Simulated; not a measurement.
Run report: Cu$_{3}$Re, single-point calculation

Cu$_{3}$Re (4 atoms in the cell), computed with DFT, PBE, paw_fr, spin-orbit coupling.

The structure was made by a generator, so it may or may not be a known phase. The run did not end well.

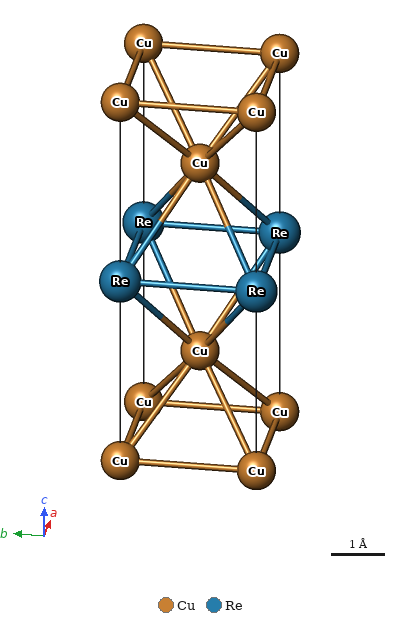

**Figure 1.** The structure as given in the input (ball-and-stick view of the cell of the calculation, seen at an oblique angle). An atom can appear more than once, as a periodic image. Near neighbours in the periodic cell (some may lie outside the picture): Cu has 8 Cu at 2.57 to 2.61 Å and 4 Re at 2.69 Å; Cu has 12 Cu at 2.57 to 2.61 Å; Re has 8 Cu at 2.69 Å and 4 Re at 2.61 Å.

## Outcome

| quantity | value |
| --- | --- |
| outcome | stopped at the time limit |
| space group (tolerance 0.01 Å) | P4/mmm (123) |
| hardware | 1 thread of Intel Xeon @ 2.80GHz (Skylake/Cascade Lake), 24 GiB of memory available, shared host |
| wall time | 2.5 min |
| peak memory | 1.5 GiB |

## What went wrong

Settings chosen away from the usual ones: hamiltonian.pseudopotentials set to {"kind": "paw_fr"}; magnetization set to {"noncollinear": true, "spin_orbit": true}. The run was cut off by its time limit, so the output is incomplete.

## Input file
```yaml
crystal:
  lattice:
    - [2.6071241573, 0.0, 0.0]
    - [0.0, 2.6071241573, 0.0]
    - [0.0, 0.0, 7.5067336918]
  atoms:
    - { symbol: Cu, position: [0.5, 0.5, 0.2383084922] }
    - { symbol: Cu, position: [0.5, 0.5, 0.7616915078] }
    - { symbol: Cu, position: [0.0, 0.0, 0.0] }
    - { symbol: Re, position: [0.0, 0.0, 0.5] }
basis:
  ecutwfc: 420
kpoints:
  mp_grid: { grid: [18, 18, 6] }
hamiltonian:
  xc: pbe
  pseudopotentials: { kind: paw_fr }
scf:
  occupations: { method: gaussian, width: 0.1 }
output:
  forces: true
  eigenvalues: true
  stress: true
magnetization:
  noncollinear: true
  spin_orbit: true
```

Command:
```bash
dft run input.yaml --threads 1 --pin off --max-ram 2560MiB --backend cpu --events-out ev --progress --plain --runs-dir out
```

## Log
```
Engine: dft, x86_64-unknown-linux-gnu
Pseudopotentials: kind: paw_fr
Pseudopotential: Cu, paw_fr, valence charge 19, recommended cutoff 420 eV (normal), Cu.paw#standard-fr
Pseudopotential: Re, paw_fr, valence charge 15, recommended cutoff 420 eV (normal), Re.paw#standard-fr
Functional definition: PBE
  parameter kappa = 0.804
  parameter beta = 0.06672455060314922
  exchange = pbe_x(kappa = kappa, mu = beta*pi^2/3)
  correlation = pbe_c(beta = beta)
non-collinear run that drives no moment, with spin-orbit: no starting moment large enough to seed its density (crystal.atoms[].spin), no starting occupations that ask for one, no magnetisation constraint and no magnetic field, so the semilocal B_xc is pinned to zero
Crystal: 4 atoms, lattice volume = 51.024 Å³
Basis set: ecut = 420 eV, 1013 PW (Γ), exchange–correlation on 36×36×108 points (8 copies of the dense FFT grid, shifted against one another)
Bands: 88, of which v1, the nominal top of the filled ones, is band 72 counted from 1 (71 counted from 0)
Symmetry: 16 space group operations + 16 with time reversal
Magnetic group: BNS 123.340 (UNI 1000), of the structure as read, at distance tolerance 3.7e-5 Å
k-points: 220 of 1944
Projection manifold: j_resolved (fully-relativistic pseudo-atomic orbitals)
Non-local potential: Cu, projectors of the file, l = 0: 3, l = 1: 4, l = 2: 6, l = 3: 2
Non-local potential: Re, projectors of the file, l = 0: 3, l = 1: 4, l = 2: 4, l = 3: 2
PAW form: soft (Blöchl's): semilocal exchange-correlation on the pseudo side does not see the compensation charge
PAW one-centre angular grid: Cu, 590 points (default); XC on 64 Gauss nodes
PAW one-centre angular grid: Re, 590 points (default); XC on 64 Gauss nodes
Initial density: superposition of atomic densities (chi_scale 0.1, normalization cell)
Initial wavefunctions: pseudopotential atomic-orbital guess
Functional: x = pbe(κ = 0.804, μ = 0.2195149727645171), c = pbe(β = 0.06672455060314922)
SCF iter   1: F=—  HF=-30776.837823 eV  |F-HF|=—  |Δ(HF+E_count)|=         —  Δρ=3.84e-1  dr2=8.43e1  dr2_m=0.00e0 (ungated)  ethr=3.10e-3  |M|=0.00e0 ∫|m|=0.00e0 μB  |m|>n=0.0e0 m-floor=0.0e0 τ_xc=0.0e0  β_m=0.30  ⟨swp⟩=6.7  Hψ=45437  notcnv=0  defer=384
preconditioner: auto → Kerker (q_TF=auto, 2.889 Å⁻¹)  [metal: Δε(μ)=0.001 eV  Ē_g=7.710 eV  σ=0.100 eV  W_gap=0.01  n_scr=18 (ndim 8)  ℏωp=32.9 eV  f_vac=0.000  D(μ)=6.08/eV (n_scr^D=74)]
spin=Noncollinear: Kerker preconditioning applied to the charge; magnetization (m_x, m_y, m_z) channels mix plain (no charge-response kernel on spin).
SCF iter   2: F=—  HF=-30772.868829 eV  |F-HF|=—  |Δ(HF+E_count)|=    3.97e0  Δρ=1.09e-1  dr2=3.36e0  dr2_m=0.00e0 (ungated)  ethr=3.10e-3  |M|=0.00e0 ∫|m|=0.00e0 μB  |m|>n=0.0e0 m-floor=0.0e0 τ_xc=0.0e0  β_m=0.27  ⟨swp⟩=3.0  Hψ=24328  notcnv=0  defer=1734
SCF iter   3: F=—  HF=-30771.342057 eV  |F-HF|=—  |Δ(HF+E_count)|=    1.53e0  Δρ=4.61e-2  dr2=1.18e0  dr2_m=0.00e0 (ungated)  ethr=3.10e-3  |M|=0.00e0 ∫|m|=0.00e0 μB  |m|>n=0.0e0 m-floor=0.0e0 τ_xc=0.0e0  β_m=0.42  ⟨swp⟩=2.1  Hψ=15899  notcnv=0  defer=2010
SCF iter   4: F=—  HF=-30770.918054 eV  |F-HF|=—  |Δ(HF+E_count)|=   4.24e-1  Δρ=3.13e-2  dr2=8.43e-1  dr2_m=0.00e0 (ungated)  ethr=1.64e-3  |M|=0.00e0 ∫|m|=0.00e0 μB  |m|>n=0.0e0 m-floor=0.0e0 τ_xc=0.0e0  β_m=0.44  ⟨swp⟩=2.6  Hψ=16091  notcnv=0  defer=1968
SCF iter   5: F=—  HF=-30770.839742 eV  |F-HF|=—  |Δ(HF+E_count)|=   7.83e-2  Δρ=1.74e-2  dr2=2.00e-1  dr2_m=0.00e0 (ungated)  ethr=1.17e-3  |M|=0.00e0 ∫|m|=0.00e0 μB  |m|>n=0.0e0 m-floor=0.0e0 τ_xc=0.0e0  β_m=0.43  ⟨swp⟩=2.0  Hψ=12331  notcnv=0  defer=1968
SCF iter   6: F=—  HF=-30770.831976 eV  |F-HF|=—  |Δ(HF+E_count)|=   7.77e-3  Δρ=9.96e-3  dr2=6.05e-2  dr2_m=0.00e0 (ungated)  ethr=2.78e-4  |M|=0.00e0 ∫|m|=0.00e0 μB  |m|>n=0.0e0 m-floor=0.0e0 τ_xc=0.0e0  β_m=0.65  ⟨swp⟩=2.0  Hψ=13575  notcnv=0  defer=1964
SCF iter   7: F=—  HF=-30770.844276 eV  |F-HF|=—  |Δ(HF+E_count)|=   1.23e-2  Δρ=4.49e-3  dr2=8.29e-3  dr2_m=0.00e0 (ungated)  ethr=8.41e-5  |M|=0.00e0 ∫|m|=0.00e0 μB  |m|>n=0.0e0 m-floor=0.0e0 τ_xc=0.0e0  β_m=0.83  ⟨swp⟩=2.0  Hψ=12674  notcnv=0  defer=1964
SCF iter   8: F=—  HF=-30770.843003 eV  |F-HF|=—  |Δ(HF+E_count)|=   1.27e-3  Δρ=7.20e-4  dr2=6.88e-4  dr2_m=0.00e0 (ungated)  ethr=1.15e-5  |M|=0.00e0 ∫|m|=0.00e0 μB  |m|>n=0.0e0 m-floor=0.0e0 τ_xc=0.0e0  β_m=0.81  ⟨swp⟩=2.2  Hψ=13033  notcnv=0  defer=1964
SCF iter   9: F=—  HF=-30770.843002 eV  |F-HF|=—  |Δ(HF+E_count)|=   1.61e-6  Δρ=8.86e-4  dr2=7.80e-4  dr2_m=0.00e0 (ungated)  ethr=9.55e-7  |M|=0.00e0 ∫|m|=0.00e0 μB  |m|>n=0.0e0 m-floor=0.0e0 τ_xc=0.0e0  β_m=0.81  ⟨swp⟩=2.3  Hψ=12004  notcnv=0  defer=1964
SCF iter  10: F=—  HF=-30770.842945 eV  |F-HF|=—  |Δ(HF+E_count)|=   5.62e-5  Δρ=3.46e-4  dr2=8.90e-5  dr2_m=0.00e0 (ungated)  ethr=9.55e-7  |M|=0.00e0 ∫|m|=0.00e0 μB  |m|>n=0.0e0 m-floor=0.0e0 τ_xc=0.0e0  β_m=0.83  ⟨swp⟩=1.1  Hψ=8718  notcnv=0  defer=1964
SCF iter  11: F=—  HF=-30770.842940 eV  |F-HF|=—  |Δ(HF+E_count)|=   5.07e-6  Δρ=1.44e-4  dr2=1.12e-5  dr2_m=0.00e0 (ungated)  ethr=1.24e-7  |M|=0.00e0 ∫|m|=0.00e0 μB  |m|>n=0.0e0 m-floor=0.0e0 τ_xc=0.0e0  β_m=0.76  ⟨swp⟩=1.1  Hψ=8795  notcnv=0  defer=1964
SCF iter  12: F=—  HF=-30770.842939 eV  |F-HF|=—  |Δ(HF+E_count)|=   9.15e-7  Δρ=6.25e-5  dr2=1.51e-6  dr2_m=0.00e0 (ungated)  ethr=1.56e-8  |M|=0.00e0 ∫|m|=0.00e0 μB  |m|>n=0.0e0 m-floor=0.0e0 τ_xc=0.0e0  β_m=0.57  ⟨swp⟩=2.0  Hψ=12225  notcnv=0  defer=1964
```

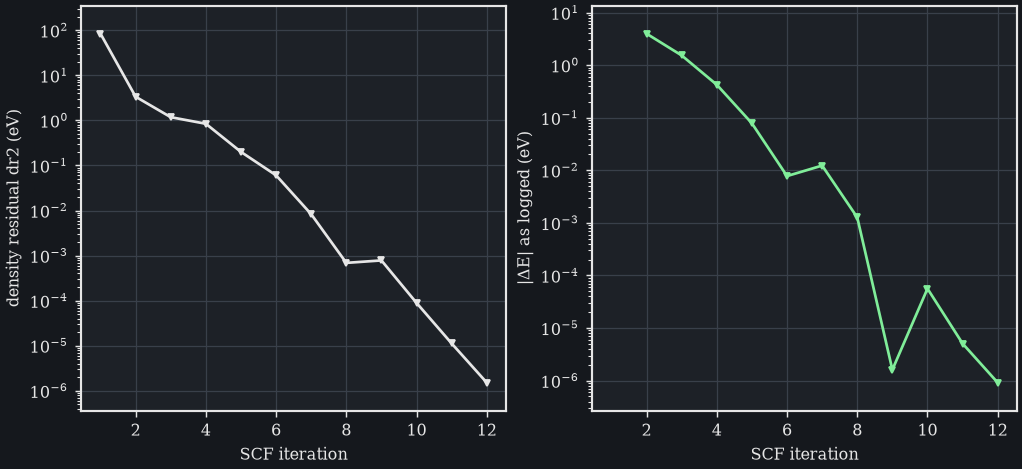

**Figure 2.** Convergence of the self-consistent field: density residual dr2 and size of the energy change against the SCF iteration. The run ended after 12 iterations.

```
Error: SIGTERM received: cancelled by the caller after 12 completed SCF iterations
```
